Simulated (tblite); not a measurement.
**Run report: C$_{3}$H$_{8}$N$_{2}$OSi, geometry relaxation (part 1 of 2)**

The run: geometry relaxation of C$_{3}$H$_{8}$N$_{2}$OSi. Method and program: GFN2-xTB geometry optimisation, gas phase (tblite 0.8.0).

It belongs to a series of runs on one base structure; here: H on Si replaced by NHCOCH3.

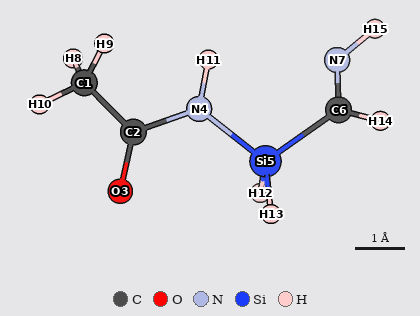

*The structure as given in the input (ball-and-stick view, seen at a tilt; atoms are numbered from 1 in the order of the input).*

### Input file
```
{"job": {"kind": "relax", "xc": "GFN2-xTB", "basis": "xTB"}, "charge": 0, "multiplicity": 1}
C     -2.758600     0.111500     0.208700
C     -1.565200    -0.652900    -0.196700
O     -1.617900    -1.800700    -0.730500
N     -0.298500    -0.020000     0.081000
Si     1.259200    -0.797000    -0.305000
C      2.574000     0.387900     0.226700
N      2.482900     1.587800    -0.258800
H     -2.944900     0.833500    -0.612400
H     -2.560500     0.749400     1.113400
H     -3.652000    -0.547000     0.368000
H     -0.291100     0.926200     0.547300
H      1.417800    -1.069600    -1.738600
H      1.414800    -2.106000     0.384100
H      3.380600     0.096900     0.903000
H      3.155200     2.307800    -0.012400
```

The first line tells a small driver script what to run in tblite; the rest is the geometry in Å.

Machine: 1 CPU thread, shared host.

Run as:
```bash
OMP_NUM_THREADS=1 python <driver script> task.json out
```

### Log
```
step      E/eV     max force
  0    -601.58581    4.191
  1    -601.83624    4.445
  2    -602.02101    0.941
  3    -602.07001    0.647
  4    -602.10631    0.458
  5    -602.11585    0.398
  6    -602.13431    0.393
  7    -602.14145    0.218
  8    -602.14635    0.193
  9    -602.15072    0.242
 10    -602.15487    0.269
 11    -602.15811    0.183
 12    -602.16089    0.119
 13    -602.16350    0.158
 14    -602.16596    0.160
 15    -602.16825    0.125
 16    -602.17070    0.129
 17    -602.17341    0.160
 18    -602.17614    0.174
 19    -602.17860    0.136
 20    -602.18080    0.123
 21    -602.18293    0.152
 22    -602.18524    0.162
 23    -602.18755    0.131
 24    -602.18961    0.115
 25    -602.19153    0.114
 26    -602.19353    0.130
 27    -602.19570    0.139
 28    -602.19816    0.158
 29    -602.20110    0.173
 30    -602.20477    0.154
 31    -602.20914    0.182
 32    -602.21346    0.157
 33    -602.21670    0.169
 34    -602.21865    0.362
 35    -602.22122    0.261
 36    -602.22428    0.136
 37    -602.22794    0.103
 38    -602.23000    0.157
 39    -602.23222    0.162
 40    -602.23480    0.110
 41    -602.23768    0.146
 42    -602.24028    0.160
 43    -602.24316    0.182
 44    -602.24619    0.196
 45    -602.24902    0.142
 46    -602.25102    0.277
 47    -602.25389    0.147
 48    -602.25670    0.150
 49    -602.25876    0.107
 50    -602.26022    0.091
 51    -602.26142    0.094
 52    -602.26293    0.122
 53    -602.26447    0.114
 54    -602.26566    0.116
 55    -602.26658    0.100
 56    -602.26729    0.063
 57    -602.26804    0.062
 58    -602.26854    0.082
 59    -602.26909    0.072
 60    -602.26952    0.054
 61    -602.26989    0.045
 62    -602.27016    0.047
 63    -602.27043    0.054
 64    -602.27073    0.043
 65    -602.27103    0.044
 66    -602.27127    0.031
 67    -602.27144    0.048
 68    -602.27163    0.036
 69    -602.27185    0.037
 70    -602.27204    0.028
 71    -602.27212    0.017
 72    -602.27218    0.027
 73    -602.27227    0.028
 74    -602.27246    0.034
 75    -602.27278    0.042
 76    -602.27320    0.042
 77    -602.27353    0.034
 78    -602.27374    0.034
 79    -602.27389    0.032
 80    -602.27409    0.028
 81    -602.27435    0.031
 82    -602.27465    0.032
 83    -602.27499    0.036
 84    -602.27525    0.027
 85    -602.27540    0.027
 86    -602.27548    0.031
 87    -602.27553    0.032
 88    -602.27560    0.031
 89    -602.27566    0.022
 90    -602.27569    0.010
 91    -602.27570    0.007
```

### Trajectory as extended XYZ (Å, eV, eV/Å), 32 of the 92 frames kept, from step=0 to step=91
```
15
Properties=species:S:1:pos:R:3:forces:R:3 step=0 energy=-601.58581
C    -2.7586    0.1115    0.2087   -0.7620   1.0710   0.5060
C    -1.5652   -0.6529   -0.1967    2.4030  -2.7070  -0.8130
O    -1.6179   -1.8007   -0.7305    0.5760   3.8000   1.6710
N    -0.2985   -0.0200    0.0810   -1.2520  -0.4820  -0.1420
Si    1.2592   -0.7970   -0.3050   -1.5080  -1.0640  -0.3400
C     2.5740    0.3879    0.2267    0.5600   3.3030  -0.5010
N     2.4829    1.5878   -0.2588   -0.4030  -2.1630   0.6550
H    -2.9449    0.8335   -0.6124   -0.2380  -0.4230   0.3390
H    -2.5605    0.7494    1.1134   -0.2430  -0.7740  -0.6770
H    -3.6520   -0.5470    0.3680    0.9090   0.6610  -0.2250
H    -0.2911    0.9262    0.5473   -0.2750  -1.4760  -0.8150
H     1.4178   -1.0696   -1.7386   -0.1150   0.1700   0.0420
H     1.4148   -2.1060    0.3841   -0.0990   0.4060   0.0460
H     3.3806    0.0969    0.9030    0.1080  -0.0480   0.0260
H     3.1552    2.3078   -0.0124    0.3410  -0.2720   0.2280
15
Properties=species:S:1:pos:R:3:forces:R:3 step=3 energy=-602.07001
C    -2.7594    0.1322    0.2139    0.3280   0.0520  -0.0770
C    -1.5189   -0.6562   -0.1820   -0.1360  -0.0980   0.0610
O    -1.5932   -1.7476   -0.7090    0.4320   0.4310   0.2160
N    -0.3188   -0.0426    0.0744    0.1900  -0.2720  -0.0210
Si    1.2191   -0.8185   -0.3111   -0.0290  -0.0620  -0.0630
C     2.5782    0.4244    0.2282   -0.3730   0.2330  -0.1170
N     2.4727    1.5834   -0.2558   -0.1880  -0.2380   0.1430
H    -2.9559    0.8218   -0.6045   -0.1880  -0.0080  -0.0590
H    -2.5688    0.7280    1.1002   -0.0760  -0.0460   0.1560
H    -3.6220   -0.5250    0.3608    0.3270   0.1550  -0.0920
H    -0.3052    0.8746    0.5182   -0.2030  -0.3510  -0.2490
H     1.4115   -1.0630   -1.7393   -0.1640   0.1160  -0.0490
H     1.4097   -2.0934    0.3886   -0.1250   0.1060   0.1620
H     3.3853    0.0980    0.9031   -0.0080   0.1020  -0.0970
H     3.1614    2.2920   -0.0076    0.2130  -0.1210   0.0850
15
Properties=species:S:1:pos:R:3:forces:R:3 step=6 energy=-602.13431
C    -2.7326    0.1505    0.2100    0.0160  -0.0530  -0.0140
C    -1.5072   -0.6519   -0.1720    0.1740   0.0990  -0.0500
O    -1.5504   -1.7362   -0.6996   -0.1090  -0.3610  -0.1110
N    -0.3042   -0.0700    0.0779    0.0420   0.1140   0.1270
Si    1.2197   -0.8326   -0.3209   -0.0340  -0.0280   0.0290
C     2.5426    0.4303    0.2297    0.0350  -0.0870   0.0560
N     2.4524    1.5888   -0.2442   -0.0850   0.2370  -0.0250
H    -2.9764    0.8223   -0.6112    0.0690   0.0770   0.0250
H    -2.5761    0.7241    1.1191    0.0600   0.0490  -0.0270
H    -3.5820   -0.5114    0.3489    0.0190  -0.1100  -0.0060
H    -0.3260    0.8454    0.4923    0.0750   0.2150   0.0380
H     1.3883   -1.0475   -1.7495   -0.1010   0.0350  -0.1430
H     1.3926   -2.0812    0.4129   -0.0550  -0.0440   0.1430
H     3.3744    0.1125    0.8835   -0.1060  -0.0110  -0.0850
H     3.1805    2.2649    0.0011    0.0000  -0.1310   0.0430
15
Properties=species:S:1:pos:R:3:forces:R:3 step=9 energy=-602.15072
C    -2.7215    0.1511    0.2065    0.0240  -0.0820  -0.0410
C    -1.4915   -0.6564   -0.1805   -0.0760  -0.0290   0.0340
O    -1.5438   -1.7513   -0.6992    0.0620   0.2100   0.1020
N    -0.2958   -0.0680    0.0913   -0.0350   0.0180  -0.0100
Si    1.2202   -0.8406   -0.3231   -0.0830  -0.0110  -0.0070
C     2.5280    0.4342    0.2276   -0.0480   0.0280  -0.0960
N     2.4370    1.5998   -0.2371   -0.0120  -0.0250   0.0320
H    -2.9744    0.8300   -0.6099    0.1100  -0.0100   0.0720
H    -2.5711    0.7272    1.1209    0.0810  -0.0710  -0.1550
H    -3.5662   -0.5194    0.3441    0.0350  -0.0510  -0.0090
H    -0.3243    0.8597    0.4880    0.0620   0.0080  -0.0440
H     1.3684   -1.0383   -1.7648   -0.0880   0.0110   0.0390
H     1.3803   -2.0811    0.4360   -0.0360   0.0220   0.0380
H     3.3616    0.1156    0.8687    0.0160  -0.0530  -0.0060
H     3.1886    2.2455    0.0096   -0.0120   0.0340   0.0500
15
Properties=species:S:1:pos:R:3:forces:R:3 step=12 energy=-602.16089
C    -2.7126    0.1413    0.1995   -0.0660   0.0530   0.0290
C    -1.4856   -0.6527   -0.1773    0.0120  -0.0010   0.0280
O    -1.5311   -1.7478   -0.6914    0.1160  -0.0260  -0.0060
N    -0.2945   -0.0624    0.1000   -0.0010   0.0300  -0.0310
Si    1.2078   -0.8475   -0.3244    0.0230   0.0170   0.0030
C     2.5144    0.4359    0.2163    0.0150  -0.0720   0.0050
N     2.4248    1.6090   -0.2293    0.0480  -0.0440   0.0180
H    -2.9575    0.8347   -0.6015    0.0160  -0.0110  -0.1000
H    -2.5551    0.7202    1.1035    0.0520  -0.0080   0.0990
H    -3.5514   -0.5334    0.3390   -0.0330  -0.0270  -0.0270
H    -0.3135    0.8723    0.4787    0.0270   0.0180  -0.0240
H     1.3409   -1.0309   -1.7707   -0.0750  -0.0300   0.0780
H     1.3661   -2.0772    0.4577   -0.0310   0.0600  -0.0320
H     3.3521    0.1100    0.8547   -0.0390  -0.0340  -0.0790
H     3.1908    2.2363    0.0232   -0.0630   0.0750   0.0390
15
Properties=species:S:1:pos:R:3:forces:R:3 step=15 energy=-602.16825
C    -2.7129    0.1391    0.1976    0.0710  -0.0150   0.0010
C    -1.4805   -0.6500   -0.1714    0.0750   0.0330  -0.0380
O    -1.5042   -1.7462   -0.6846    0.0290  -0.0870  -0.0030
N    -0.2939   -0.0524    0.1014    0.0200   0.0600   0.0030
Si    1.1992   -0.8488   -0.3239   -0.0290   0.0360   0.0190
C     2.5073    0.4296    0.2063    0.0610   0.0360   0.0010
N     2.4217    1.6091   -0.2214   -0.0460   0.0350  -0.0270
H    -2.9418    0.8349   -0.6084   -0.0360  -0.0540  -0.0150
H    -2.5366    0.7124    1.1032   -0.0790  -0.0170   0.0630
H    -3.5460   -0.5461    0.3313   -0.0220   0.0900  -0.0150
H    -0.3010    0.8855    0.4684   -0.0220   0.0700   0.0090
H     1.3086   -1.0314   -1.7646   -0.0380  -0.0670  -0.0570
H     1.3509   -2.0663    0.4691   -0.0110  -0.0200   0.0030
H     3.3430    0.0974    0.8350    0.0820  -0.0920   0.0190
H     3.1819    2.2412    0.0400   -0.0540  -0.0080   0.0360
15
Properties=species:S:1:pos:R:3:forces:R:3 step=18 energy=-602.17614
C    -2.7033    0.1356    0.1959    0.0290  -0.0520  -0.0320
C    -1.4641   -0.6471   -0.1715   -0.0190  -0.0330   0.0180
O    -1.4659   -1.7517   -0.6741    0.0120   0.1500   0.0870
N    -0.2896   -0.0306    0.1025    0.0250   0.0390  -0.0130
Si    1.1891   -0.8451   -0.3230    0.0540  -0.0260  -0.0660
C     2.5089    0.4258    0.1953    0.0160  -0.0180  -0.0260
N     2.4123    1.6116   -0.2138   -0.0210  -0.0430   0.0890
H    -2.9304    0.8254   -0.6188    0.0040  -0.0220   0.1050
H    -2.5302    0.6997    1.1132   -0.1090  -0.0440  -0.1220
H    -3.5431   -0.5445    0.3196    0.0240   0.0550   0.0040
H    -0.2923    0.9121    0.4578   -0.0750   0.0350  -0.0010
H     1.2650   -1.0443   -1.7647   -0.0030  -0.0610  -0.0260
H     1.3315   -2.0561    0.4814   -0.0020  -0.0200   0.0020
H     3.3457    0.0699    0.8132    0.0680   0.0370  -0.0170
H     3.1622    2.2474    0.0650   -0.0020   0.0030  -0.0010
15
Properties=species:S:1:pos:R:3:forces:R:3 step=21 energy=-602.18293
C    -2.6934    0.1266    0.1913   -0.0920   0.0270   0.0130
C    -1.4485   -0.6400   -0.1654    0.0310   0.0540   0.0570
O    -1.4329   -1.7470   -0.6580    0.0230  -0.0480   0.0040
N    -0.2819   -0.0069    0.1009    0.0200   0.0070  -0.0210
Si    1.1853   -0.8451   -0.3294   -0.0010  -0.0250  -0.0110
C     2.5153    0.4177    0.1849    0.0140  -0.0560   0.0140
N     2.4011    1.6106   -0.1965   -0.0050  -0.0240   0.0730
H    -2.9212    0.8169   -0.6163    0.0110   0.0990  -0.0390
H    -2.5405    0.6856    1.1089   -0.0210   0.0740   0.0340
H    -3.5401   -0.5386    0.3101   -0.0360  -0.1470  -0.0140
H    -0.2958    0.9389    0.4488   -0.0230   0.0020  -0.0120
H     1.2295   -1.0652   -1.7696    0.0290  -0.0420  -0.0060
H     1.3155   -2.0501    0.4905    0.0010   0.0170  -0.0280
H     3.3586    0.0522    0.7921    0.0390   0.0770  -0.0700
H     3.1446    2.2523    0.0859    0.0100  -0.0140   0.0060
15
Properties=species:S:1:pos:R:3:forces:R:3 step=23 energy=-602.18755
C    -2.6932    0.1216    0.1882   -0.0410   0.0420   0.0240
C    -1.4358   -0.6326   -0.1563   -0.0080   0.0440  -0.0140
O    -1.4054   -1.7428   -0.6429    0.0030  -0.0870   0.0140
N    -0.2741    0.0114    0.0983   -0.0410   0.0000  -0.0070
Si    1.1832   -0.8483   -0.3364   -0.0720   0.0260   0.0370
C     2.5194    0.4071    0.1772    0.0170   0.0410   0.0220
N     2.3914    1.6072   -0.1754   -0.0450   0.0330  -0.0150
H    -2.9128    0.8195   -0.6158   -0.0080   0.0520  -0.0530
H    -2.5507    0.6811    1.1061   -0.0190   0.0790   0.0910
H    -3.5390   -0.5476    0.3015    0.0140  -0.1210  -0.0480
H    -0.3008    0.9591    0.4403    0.0520  -0.0020  -0.0130
H     1.2049   -1.0841   -1.7741    0.0510  -0.0260  -0.0040
H     1.3030   -2.0442    0.4961    0.0060  -0.0050  -0.0220
H     3.3721    0.0469    0.7692    0.0910  -0.0160  -0.0450
H     3.1334    2.2536    0.1022    0.0000  -0.0610   0.0320
15
Properties=species:S:1:pos:R:3:forces:R:3 step=26 energy=-602.19353
C    -2.6978    0.1213    0.1873    0.0510  -0.0050  -0.0110
C    -1.4259   -0.6224   -0.1485   -0.0700  -0.0370  -0.0270
O    -1.3755   -1.7420   -0.6197   -0.0760   0.0720   0.0730
N    -0.2710    0.0327    0.0935   -0.0370   0.0080  -0.0060
Si    1.1750   -0.8484   -0.3410    0.0070   0.0370   0.0320
C     2.5256    0.3990    0.1714   -0.0300   0.0210  -0.0070
N     2.3748    1.6057   -0.1504   -0.0110   0.0050   0.0040
H    -2.9057    0.8274   -0.6186   -0.0370  -0.0770   0.0500
H    -2.5689    0.6844    1.1112   -0.0530  -0.0590  -0.0400
H    -3.5328   -0.5710    0.2843    0.0990   0.0660  -0.0520
H    -0.3003    0.9821    0.4289    0.0790   0.0180  -0.0120
H     1.1863   -1.1099   -1.7779    0.0590   0.0210   0.0650
H     1.2902   -2.0387    0.4985    0.0010  -0.0140  -0.0050
H     3.4007    0.0405    0.7343    0.0170  -0.0440  -0.0880
H     3.1210    2.2473    0.1247    0.0010  -0.0100   0.0240
15
Properties=species:S:1:pos:R:3:forces:R:3 step=29 energy=-602.20110
C    -2.6978    0.1217    0.1854   -0.0160  -0.0120  -0.0250
C    -1.4244   -0.6096   -0.1410    0.0920   0.0350   0.0720
O    -1.3613   -1.7388   -0.5854   -0.0880  -0.0030   0.0030
N    -0.2736    0.0560    0.0861    0.1030  -0.0020  -0.0200
Si    1.1644   -0.8421   -0.3374    0.0680  -0.0550   0.0220
C     2.5294    0.3937    0.1653   -0.0110  -0.0320  -0.0480
N     2.3553    1.6064   -0.1228    0.0470  -0.0480   0.1140
H    -2.9061    0.8264   -0.6169   -0.0530   0.0100  -0.0340
H    -2.5981    0.6811    1.1138   -0.0120  -0.0700  -0.0130
H    -3.5128   -0.5907    0.2564   -0.0770   0.0250   0.0100
H    -0.2842    1.0084    0.4146    0.0060   0.0070  -0.0270
H     1.1824   -1.1339   -1.7696    0.0470   0.0600   0.0700
H     1.2782   -2.0356    0.4980   -0.0080   0.0060   0.0230
H     3.4357    0.0266    0.6793   -0.1160   0.0020  -0.1280
H     3.1084    2.2384    0.1523    0.0180   0.0770  -0.0200
15
Properties=species:S:1:pos:R:3:forces:R:3 step=32 energy=-602.21346
C    -2.6950    0.1180    0.1744   -0.0890   0.0050   0.0010
C    -1.3994   -0.5799   -0.1138   -0.0080   0.0290  -0.0250
O    -1.3275   -1.7274   -0.5118    0.0670  -0.0420  -0.0150
N    -0.2560    0.1049    0.0714    0.0140  -0.0290   0.0140
Si    1.1533   -0.8441   -0.3296   -0.0020  -0.0490   0.0430
C     2.5302    0.3767    0.1392    0.0690   0.1060  -0.0510
N     2.3195    1.6045   -0.0420    0.0050  -0.0010   0.0890
H    -2.9097    0.8263   -0.6206    0.0070   0.0700  -0.0660
H    -2.6519    0.6564    1.1158    0.0160   0.0130   0.0610
H    -3.4832   -0.6248    0.2011   -0.1500  -0.0160   0.0430
H    -0.2528    1.0668    0.3740   -0.0140  -0.0460  -0.0470
H     1.1612   -1.1698   -1.7470    0.0540   0.0380  -0.0880
H     1.2435   -2.0252    0.5153    0.0200  -0.0590   0.1140
H     3.4794   -0.0066    0.5406   -0.0070  -0.0510  -0.0600
H     3.0842    2.2322    0.2114    0.0180   0.0340  -0.0130
15
Properties=species:S:1:pos:R:3:forces:R:3 step=35 energy=-602.22122
C    -2.7062    0.1175    0.1633    0.0140  -0.0180   0.0060
C    -1.3816   -0.5520   -0.0917   -0.1780  -0.1570  -0.1080
O    -1.2969   -1.7179   -0.4451    0.0910   0.0860   0.0100
N    -0.2391    0.1375    0.0595   -0.1640  -0.0180   0.0330
Si    1.1484   -0.8560   -0.3156   -0.0390   0.0100  -0.0030
C     2.5346    0.3709    0.1104   -0.0170   0.1040   0.0200
N     2.2906    1.6057    0.0483    0.0790  -0.1310   0.0110
H    -2.9171    0.8370   -0.6302    0.0480  -0.0530   0.1020
H    -2.7013    0.6346    1.1224   -0.0050  -0.0150  -0.0840
H    -3.4743   -0.6561    0.1569    0.0040   0.1620   0.0300
H    -0.2247    1.1088    0.3289    0.0040  -0.0380  -0.0310
H     1.1613   -1.1894   -1.7344    0.0420   0.0120  -0.0340
H     1.2173   -2.0252    0.5492    0.0490  -0.0020   0.0900
H     3.5136   -0.0372    0.3966    0.0580   0.0450  -0.0800
H     3.0711    2.2298    0.2597    0.0120   0.0140   0.0390
15
Properties=species:S:1:pos:R:3:forces:R:3 step=38 energy=-602.23000
C    -2.7152    0.1191    0.1650    0.0260  -0.0210  -0.0020
C    -1.4031   -0.5638   -0.1041    0.0790  -0.0110   0.0540
O    -1.3104   -1.7243   -0.4613   -0.0480  -0.1270  -0.0790
N    -0.2555    0.1184    0.0628    0.0230  -0.0250  -0.0130
Si    1.1497   -0.8583   -0.3087   -0.0330   0.0130  -0.0120
C     2.5371    0.3776    0.1144   -0.0140  -0.0740   0.0390
N     2.3023    1.6112    0.0430    0.0020   0.0200   0.0000
H    -2.9205    0.8379   -0.6254    0.0090   0.0300   0.0070
H    -2.6966    0.6382    1.1200    0.0360   0.0230  -0.0110
H    -3.4964   -0.6349    0.1720   -0.0760   0.0290  -0.0010
H    -0.2264    1.0890    0.3305   -0.0560   0.0150  -0.0100
H     1.1946   -1.1724   -1.7380    0.0030   0.0050   0.0870
H     1.2357   -2.0337    0.5591    0.0160   0.1100  -0.0120
H     3.5164   -0.0336    0.4012    0.0280   0.0390  -0.0820
H     3.0838    2.2376    0.2475    0.0050  -0.0270   0.0350
15
Properties=species:S:1:pos:R:3:forces:R:3 step=41 energy=-602.23768
C    -2.7235    0.1169    0.1605    0.0020  -0.0100   0.0060
C    -1.4089   -0.5736   -0.1013   -0.0360  -0.0180  -0.0060
O    -1.3150   -1.7377   -0.4517   -0.0590   0.0220  -0.0060
N    -0.2618    0.1127    0.0590   -0.0020   0.0120  -0.0080
Si    1.1462   -0.8627   -0.2952    0.0800   0.1070   0.0580
C     2.5382    0.3756    0.1092    0.0610   0.0830  -0.0150
N     2.3006    1.6126    0.0884   -0.0110  -0.0850   0.0400
H    -2.9256    0.8472   -0.6216    0.0700  -0.0090  -0.0080
H    -2.7119    0.6332    1.1174    0.0820   0.0100   0.0060
H    -3.5228   -0.6201    0.1629    0.0240  -0.0090  -0.0230
H    -0.2245    1.0903    0.3050   -0.0980  -0.0500   0.0010
H     1.2292   -1.1646   -1.7209   -0.0410  -0.0620  -0.0050
H     1.2435   -2.0224    0.5877   -0.0050   0.0610  -0.0080
H     3.5404   -0.0364    0.3110   -0.0440   0.0340  -0.0440
H     3.0915    2.2368    0.2679   -0.0230  -0.0860   0.0140
15
Properties=species:S:1:pos:R:3:forces:R:3 step=44 energy=-602.24619
C    -2.7214    0.1101    0.1564    0.0110   0.0470   0.0110
C    -1.4058   -0.5849   -0.0959   -0.0810  -0.0270  -0.1170
O    -1.3059   -1.7504   -0.4428   -0.0560   0.1440   0.0810
N    -0.2656    0.1174    0.0555   -0.0810  -0.0480  -0.0180
Si    1.1469   -0.8497   -0.2847    0.0040  -0.0170  -0.0360
C     2.5436    0.3724    0.1004    0.0340   0.1590  -0.1090
N     2.2887    1.6059    0.1365    0.0550  -0.1340   0.0920
H    -2.9048    0.8542   -0.6190    0.0660  -0.0610  -0.0200
H    -2.7030    0.6290    1.1133    0.0320  -0.0580   0.0090
H    -3.5350   -0.6136    0.1458    0.1060   0.0310   0.0030
H    -0.2455    1.0998    0.2794   -0.0740  -0.0260   0.0350
H     1.2190   -1.1784   -1.7052   -0.0210  -0.0580  -0.0100
H     1.2376   -1.9879    0.6168    0.0080  -0.0540   0.0540
H     3.5592   -0.0344    0.2180   -0.0290   0.0360   0.0160
H     3.0876    2.2187    0.3038    0.0270   0.0660   0.0080
```

The GFN2-xTB geometry optimisation behind this (15 atoms in its input) took 0.93 s on one thread of Arm Neoverse N1, with a peak memory of 0.18 GiB. The machine was shared with other jobs, which can slow a run.
